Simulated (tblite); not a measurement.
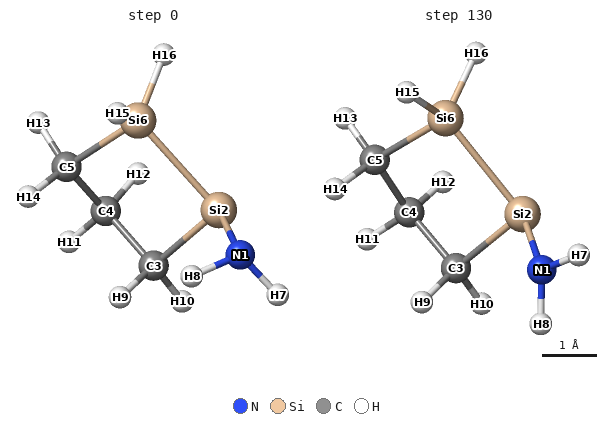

The structure of C$_{3}$H$_{10}$NSi$_{2}$ (multiplicity 2) before (left) and after (right) a relaxation, at one scale.

Style: ball-and-stick. Shown from a free direction.

Method: GFN2-xTB geometry optimisation, gas phase (tblite 0.8.0). 

### Describe what moved and what it gained.

Over 130 geometry steps the energy falls by 14.5 kcal/mol. The atom that moves furthest after the best rigid fit is H8 (1.33 Å). Largest moves by element: H 1.33 Å, N 0.32 Å, C 0.14 Å, Si 0.11 Å. Near-neighbour distances that change, for instance: N1–Si2 1.804 → 1.736 Å, Si2–Si6 2.255 → 2.306 Å, N1–H8 1.051 → 1.007 Å, N1–H7 1.045 → 1.006 Å. Bond angles that change, for instance: Si2–Si6–H15 112.0° → 132.6°, Si2–N1–H7 105.4° → 120.4°, Si2–N1–H8 106.6° → 120.9°. Among other motions, torsion angles change about N1–Si2 by about 85°.

The GFN2-xTB geometry optimisation behind this (16 atoms in its input) needed 0.94 s on one thread of Arm Neoverse V1, with a peak memory of 0.18 GiB. The host was shared with other jobs, which can slow a run.
